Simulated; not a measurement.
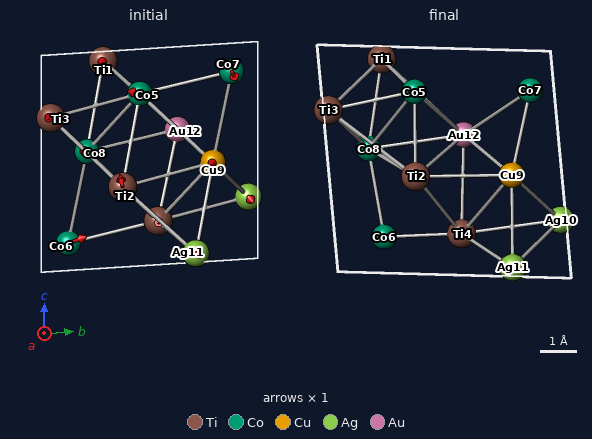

The structure of solid Ti₄Co₄CuAg₂Au (a generated structure, set up in P1) (coarse preliminary run) before (left) and after (right) a relaxation, at one scale. The red arrows give the displacements (the part carried along by the change of the cell is left out), at their true length.

The picture is a ball-and-stick view of the cell of the calculation, seen along the a axis.

Case: elements placed on the hcp lattice with unlike neighbours.

Level of theory: DFT PBE, scalar-relativistic, plane waves, PAW. (plane-wave cutoff 420 eV; k-point mesh 3 × 2 × 2; occupations gaussian; smearing width 0.1 eV; mesh shifted by (0, 0.5, 0.5); collinear spin; cell and atoms relaxed; force threshold 0.04 eV/Å; at most 50 steps)

**Describe what moved and what it gained.**

The run was cut off at its time limit before the relaxation converged, so the last structure is only a point on the way. Over 15 accepted moves (17 points after the start) the energy falls by 173 meV per atom. The largest force component goes from 1.1 to 0.021 eV/Å. Pressure: −4.58 GPa at the start and 0.02 GPa at the end. The line search rejected the trial step at point 8 of the run. At 1 point the geometry stayed and the basis and grid were re-selected for the new cell (energy shift of 3.8 meV per atom at most each time). Co6 moves most relative to the cell: 0.68 Å along [1 3 1]. Largest moves by element: Co 0.68 Å, Ti 0.48 Å, Ag 0.42 Å, Au 0.38 Å, Cu 0.35 Å. The drawn cell changes as follows: a 4.817 → 4.172 Å (−13.4 %), b 6.557 → 6.909 Å (+5.4 %), c 6.557 → 6.757 Å (+3.0 %), α 79.0° → 90.6°, β 68.5° → 71.4°, γ 68.5° → 71.6°; the volume changes by −2.8 %. Some distances before and after: Ti2–Au12 3.865 → 2.763 Å, Ag10–Ag11 3.883 → 2.826 Å, Ti2–Ag11 2.783 → 3.744 Å, Ti1–Ti3 3.885 → 2.941 Å. New bonds form: Ag10–Ag11 (3.88 → 2.83 Å), Ti1–Ti3 (3.89 → 2.94 Å), Ti2–Au12 (3.86 → 2.76 Å). Bonds break: Ag10–Au12 (2.75 → 3.63 Å), Ti2–Ag11 (2.78 → 3.74 Å). The space group stays P1 (No. 1). The program noted that the starting moments weren't kept. The run took 21 min on 4 threads of Arm Neoverse N1, on a shared host, peak memory 0.98 GiB.

Limits of the set-up: the k-point mesh is coarse for a cell with partly filled bands.
